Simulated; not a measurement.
# Binding across the interface in twisted h-AlN/h-SiC alternating trilayer, 38.21° (42 atoms): runs compared

How much energy holds the two parts of twisted h-AlN/h-SiC alternating trilayer, 38.21° (42 atoms) together, how does it fall off with distance, and how much does it hang on the functional?

Computed with an electronic-structure code: Kohn-Sham DFT, PBE+D3(BJ), PAW (set soft_2), plane waves.

### Step 1. The cell as built

The cell holds 42 atoms: 14 Al, 14 N, 7 Si and 7 C. Cell: a = 8.242 Å, b = 8.242 Å, c = 20.350 Å, α = 90.0°, β = 90.0°, γ = 120.0°. It derives from AlN and SiC. h-AlN (a = 3.13 Å) under h-SiC (a = 3.1 Å), alternating trilayer, commensurate cell of 7 unit cells a layer, twist 38.21 deg, both strained to the mean lattice constant; facing planes 3.16, 3.19 Å apart; 14 Å of vacuum; layers as built, displaced by a Gaussian of 0.01 Å. Regions: layer 1, 14 atoms (7 Al and 7 N); layer 2, 14 atoms (7 Si and 7 C); layer 3, 14 atoms (7 Al and 7 N). Vacuum lies along c.

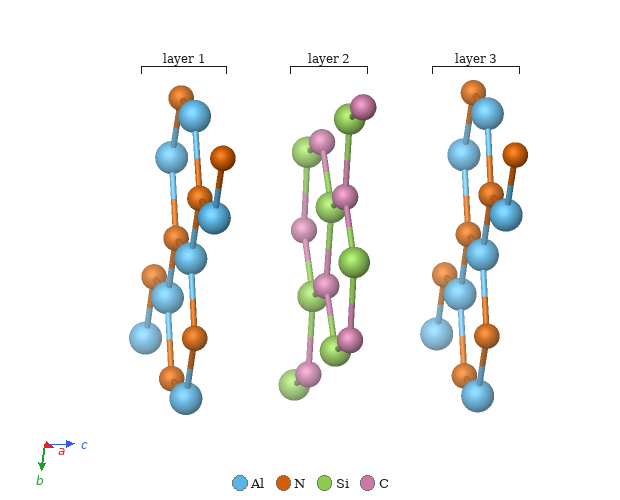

The cell as built.

### Step 2. The reference run

The reference is a single point at the end of the relaxation.

The parts (lower: layer 1 and layer 2 and upper: layer 3) keep their atoms where they stand in it, and shifted cells move the upper part rigidly.

Its input, with most atom lines left out:

```yaml
crystal:
  lattice:
    - [8.2415, 0.0, 0.0]
    - [-4.12075, 7.13735, 0.0]
    - [0.0, 0.0, 20.35]
  atoms:
    - { symbol: Al, position: [0.21499, 0.33161, 0.34319] }
    - { symbol: "N", position: [0.25978, 0.13997, 0.3629] }
    - { symbol: Al, position: [0.35914, 0.75981, 0.35494] }
    - { symbol: "N", position: [0.40403, 0.57392, 0.33013] }
    - { symbol: Al, position: [0.50862, 0.20799, 0.36071] }
    - { symbol: "N", position: [0.54918, 0.00574, 0.38031] }
    - { symbol: Al, position: [0.63673, 0.60833, 0.33855] }
    [... atom lines 8 to 42 left out ...]
kpoints:
  mp_grid: { grid: [3, 3, 1] }
hamiltonian:
  xc: pbe
  dispersion: d3bj
scf:
  occupations: { method: gaussian, width: 0.05 }
output:
  forces: true
  populations: true
  dos:
    method: { smearing: { sigma: 0.1 } }
    de: 0.1
    projected:
      site_lists:
        Al: [Al]
        C: [C]
        "N": ["N"]
        Si: [Si]
        layer_1: [0, 1, 2, 3, 4, 5, 6, 7, 8, 9, 10, 11, 12, 13]
        layer_2: [14, 15, 16, 17, 18, 19, 20, 21, 22, 23, 24, 25, 26, 27]
        layer_3: [28, 29, 30, 31, 32, 33, 34, 35, 36, 37, 38, 39, 40, 41]
  eigenvalues: true
  write_density: true
  write_potential: true
  volumetric_format: npy
  elf: true
```

| Quantity | Value |
| --- | --- |
| free energy per atom | -455.6644 eV/atom |
| r.m.s. force component | 0.0092 eV/Å |

Filled and empty levels are parted by 1.88 eV (on the run's k-points); a semilocal functional tends to put such gaps too low.

### Step 3. The runs

Each row is one run, on 4 threads of Arm Neoverse V2, shared host. The free energy is the program's total, comparable only between runs with the same functional, potentials and atoms, or as a whole against its parts.

| run | atoms | outcome | ionic steps, all passes | free energy (eV) | time | host memory (GiB) |
| --- | --- | --- | --- | --- | --- | --- |
| Single point at the start | 42 | converged | - | -19134.926 | 17 s | 2.9 |
| Relaxation | 42 | converged | 27 | -19137.905 | 6.7 min | 3.0 |
| Single point at the relaxed geometry | 42 | converged | - | -19137.905 | 41 s | 3.1 |
| The lower part alone | 28 | converged | - | -12669.474 | 23 s | 2.3 |
| The upper part alone | 14 | converged | - | -6461.936 | 11 s | 1.5 |
| Upper part moved by +0.3 Å | 42 | converged | - | -19137.057 | 22 s | 2.9 |
| Upper part moved by -0.3 Å | 42 | converged | - | -19135.513 | 23 s | 2.9 |
| Upper part moved by +0.8 Å | 42 | converged | - | -19134.871 | 23 s | 2.9 |
| Upper part moved by +1.6 Å | 42 | converged | - | -19132.813 | 21 s | 2.9 |
| Upper part moved by +3 Å | 42 | converged | - | -19131.785 | 21 s | 2.9 |
| Whole cell, LDA | 42 | converged | - | -18400.044 | 19 s | 2.8 |
| Lower part, LDA | 28 | converged | - | -12176.132 | 13 s | 2.0 |
| Upper part, LDA | 14 | converged | - | -6217.549 | 4.9 s | 1.2 |
| Whole cell, PBE+D4 | 42 | converged | - | -19139.527 | 20 s | 2.9 |
| Lower part, PBE+D4 | 28 | converged | - | -12670.725 | 13 s | 2.1 |
| Upper part, PBE+D4 | 14 | converged | - | -6462.317 | 5.5 s | 1.4 |

In some runs the program notes that the exchange-correlation potential is rough where the density is thin and the dispersion model switches parameters near this geometry.

### Step 4. Interaction energy

Whole cell less its two parts, each frozen at the geometry of the whole and solved in the same cell with the same functional, so that energy zeros cancel. The upper part is 'layer 3' and the lower part 'layer 1 and layer 2', so the cut is under the top layer, which needn't be the twisted interface. The nearest atoms of the two parts stand 1.90 Å apart. The face is 58.82 Å².

| functional | interaction energy (eV) | of it, the added dispersion term (eV) | per area (meV/Å²) | per area (J/m²) | per atom of the upper part (meV) |
| --- | --- | --- | --- | --- | --- |
| PBE+D3(BJ) | -6.495 | -1.840 | -110.4 | -1.77 | -464.0 |
| LDA | -6.364 | - | -108.2 | -1.73 | -454.6 |
| PBE+D4 | -6.485 | -1.830 | -110.3 | -1.77 | -463.2 |

### Step 5. Energy against separation

The upper part is moved rigidly along the normal from its place in the reference.

| shift (Å) | energy change (eV) | per area (meV/Å²) | share of the binding lost (%) | gap (eV) |
| --- | --- | --- | --- | --- |
| -0.3 | 2.393 | 40.67 | - | 1.61 |
| +0.0 | 0.000 | 0.00 | - | 1.88 |
| +0.3 | 0.848 | 14.42 | 13 | 2.04 |
| +0.8 | 3.034 | 51.57 | 47 | 1.95 |
| +1.6 | 5.092 | 86.56 | 78 | 1.70 |
| +3.0 | 6.120 | 104.04 | 94 | 1.51 |

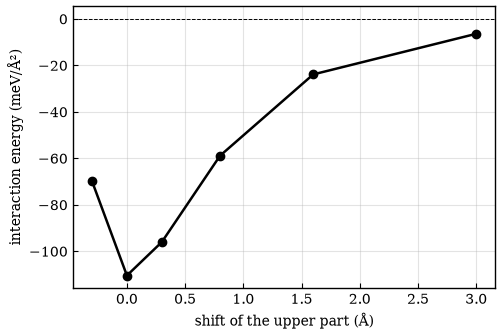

Interaction energy against the shift of the upper part; zero is the parts apart.

### Step 6. Levels of whole and parts

| cell | gap (eV) | vacuum level at the upper face, over the highest filled level, or over E_F where no gap is given (eV) | moment (μB) |
| --- | --- | --- | --- |
| whole | 1.88 | 4.92 | no spin |
| lower part | 1.49 | - | no spin |
| upper part | 2.18 | - | no spin |

A dash marks a cell without a clear gap, or without a flat potential in the vacuum.

### Step 7. What came out

The parts bind with 110.4 meV/Å² (6.50 eV for the cell) at the level PBE+D3(BJ), far more than van der Waals binding between intact sheets, and bonds of chemical length cross the interface. The added dispersion term contributes -1.840 eV, the functional itself -4.656 eV. At this one geometry the functionals range from -110.4 (PBE+D3(BJ)) to -108.2 meV/Å² (LDA). The curvature over ±0.3 Å is 9.8×10²⁰ N/m³, and the energy rises faster on the near side. At +3.0 Å, 94 % of the binding is lost; the shift also narrows the vacuum to the periodic image. On the run's k-points the gap of the whole, 1.88 eV, lies 0.39 eV over the smaller of the parts'.

**Limits.** The parts are frozen, so the energy of their deformation isn't counted. No correction is made for dipoles across the vacuum, and the parts also feel their periodic images through it.

The DFT runs together took 11 min of wall time.

[Logs are printed without paths, hosts, clocks, repeated set-up lines and the standing remarks that a program may print on its own settings, such as how far it seeks lower states.]

[Hosts, paths, dates, database ids (printed as entryN), source tags and the programs' standing remarks are cut or masked in the printed files.]
